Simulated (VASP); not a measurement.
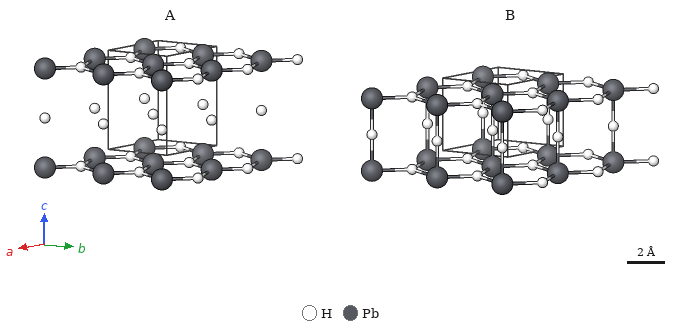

Two geometries of solid H2Pb (a generated structure, set up in P-6m2), drawn at one scale. One is the start of a relaxation, the other its converged end. The picture is a ball-and-stick view of the cell of the calculation, repeated 3 × 3 × 1 with one cell outlined, seen from a free direction.

These are results of Kohn-Sham DFT of a periodic cell, r2SCAN, VASP PAW PBE potentials, recommended (VASP), not measurements. Settings: plane-wave cutoff 600 eV; k-point mesh 9 × 9 × 5; occupations gaussian; smearing width 0.05 eV; no spin polarisation.

**Which one is relaxed?**

Structure B is the relaxed one. The run lets cell and atoms move. The energy falls by 519 meV per atom in 14 geometry steps. All forces vanish by symmetry, so only the cell relaxes. Pressure: 2.98 GPa at the start and 0.01 GPa at the end. No atom moves by more than 0.005 Å relative to the cell. The volume changes by −9.3 %, with a = b 3.427 → 3.820 Å (+11.5 %), c 5.557 → 4.057 Å (−27.0 %). Among the contacts that change: H–Pb 2.779 → 2.029 Å, H–Pb 1.979 → 2.206 Å. New near contacts form: H–Pb (2.78 → 2.03 Å). The space group stays P-6m2 (No. 187). It ran on 1 thread of Intel(R) Xeon(R) 6975P-C (Granite Rapids), with other jobs on the host.

Time and hardware: the r2SCAN cell relaxation behind this (3 atoms in its input) took 12 min of wall time on one MPI rank of Intel Xeon 6975P-C (Granite Rapids). Command: `mpirun -np 1 vasp_std > vasp.out`. The machine was shared, so the time is rough.
